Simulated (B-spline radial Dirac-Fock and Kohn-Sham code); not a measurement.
Atomic Bh. Computed with a B-spline radial code: Dirac partial waves in the static Dirac–Fock field with Furness–McCarthy exchange, no polarisation or absorption.

A figure with this caption is to be made: «A map of the differential cross section for elastic electron scattering over angle and energy (one row an energy, not to scale).» What will it show?

The deepest dip lies at 118 eV and 150° (0.040 bohr²/sr). Marked minima (at least 40 % below the values at larger angles) show at 68 eV (70° and 140°); 120 eV (40°, 70°, 110° and 150°); 220 eV (50°, 110° and 150°); 340 eV (20°, 50°, 90°, 120° and 150°); 1.1 keV (70°, 110° and 150°), and at further energies up to 34 keV; above that any minima are shallower. At 90° the cross section goes from 0.70 bohr²/sr at 68 eV to 2.3 × 10⁻⁴ at 160 keV. The model is rough under about 200 eV.

The computed plot:

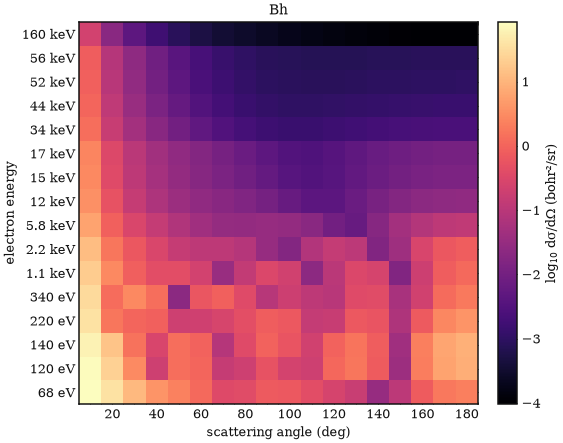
